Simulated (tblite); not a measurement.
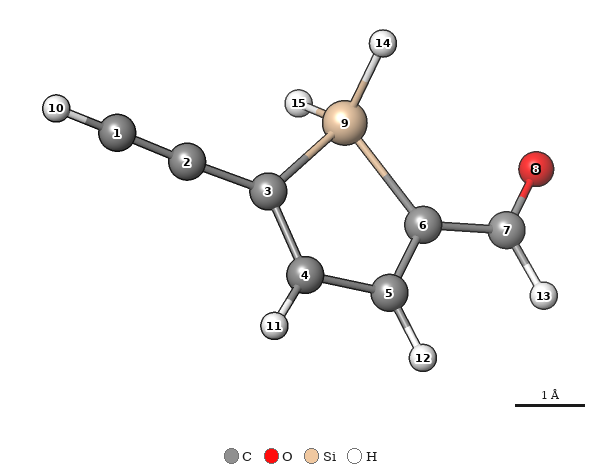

**Figure 1.** The structure (ball-and-stick view, seen at a tilt; atoms are numbered from 1 in the order of the input).

**Run report: C7H6OSi, frequency calculation**

The run: frequency calculation of C7H6OSi. Method and program: GFN2-xTB harmonic vibrations, gas phase (tblite 0.8.0).

It belongs to a series of runs on one base structure; here: H replaced by ethynyl.

### What the program printed
```
mode    cm-1     km/mol
  1      67.6      2.65
  2     100.1      3.10
  3     119.6      5.52
  4     156.1      6.78
  5     206.9      0.06
  6     273.6      1.90
  7     344.2      8.25
  8     382.3      1.35
  9     397.3      1.49
 10     398.8      5.73
 11     519.5    111.54
 12     545.1      9.20
 13     569.4     19.75
 14     575.5      5.74
 15     602.3     83.92
 16     625.4      4.15
 17     646.7      0.60
 18     656.8     15.31
 19     711.9      1.72
 20     739.7    193.57
 21     822.8     38.84
 22     879.8      0.01
 23     921.9      0.47
 24    1050.2     25.46
 25    1183.7     45.43
 26    1217.4     12.92
 27    1244.4     47.62
 28    1288.0     67.83
 29    1368.2      3.54
 30    1488.1    330.24
 31    1583.1     43.95
 32    1701.6    512.13
 33    2210.1     10.98
 34    2293.2    112.05
 35    2297.1    408.04
 36    2724.5    196.18
 37    3054.3     32.41
 38    3073.0     46.22
 39    3394.6      7.63
```

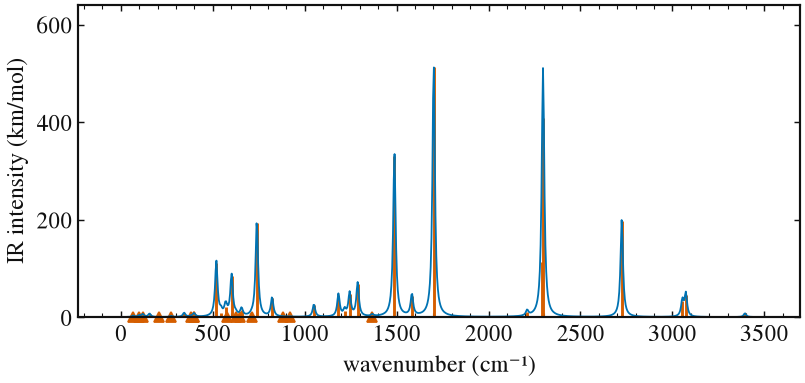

**Figure 2.** Harmonic infrared spectrum, unscaled: sticks (degenerate modes added up, dark ones marked on the axis) with a Lorentzian envelope of 16 cm⁻¹ full width, scaled to the tallest stick. 39 modes from 68 to 3395 cm⁻¹, none imaginary. The strongest line is at 1702 cm⁻¹ (512 km/mol).

This output came from the following input.

### Input
```
{"job": {"kind": "ir", "xc": "GFN2-xTB", "basis": "xTB"}, "charge": 0, "multiplicity": 1}
C     -3.159859    -0.297814    -1.863118
C     -2.198530    -0.135083    -1.154887
C     -1.058912     0.016700    -0.372251
C     -0.991143     0.793089     0.739199
C      0.275289     0.819318     1.410298
C      1.267434     0.068898     0.866510
C      2.600392    -0.031166     1.396885
O      3.481080    -0.702917     0.905329
Si     0.637117    -0.817505    -0.680534
H     -4.003535    -0.431637    -2.471803
H     -1.826019     1.366635     1.115865
H      0.404415     1.415379     2.303967
H      2.787892     0.563609     2.315771
H      1.235594    -0.351024    -1.927822
H      0.544368    -2.268492    -0.547770
```

The first line tells a small driver script what to run in tblite; the rest is the geometry in Å.

Command:
```bash
OMP_NUM_THREADS=1 python <driver script> task.json out
```

### Key numbers

```json
{"quantity": "outcome", "value": "converged"}
{"quantity": "total energy", "value": "−644.8989 eV"}
{"quantity": "zero-point energy", "value": "60.6630 kcal/mol"}
{"quantity": "hardware", "value": "1 CPU thread, shared host"}
{"quantity": "peak memory", "value": "0.18 GiB"}
```

Timing: the GFN2-xTB harmonic vibrations run behind this (15 atoms in its input) took 0.49 s of wall time on one thread of Arm Neoverse V2. The machine was shared with other jobs.
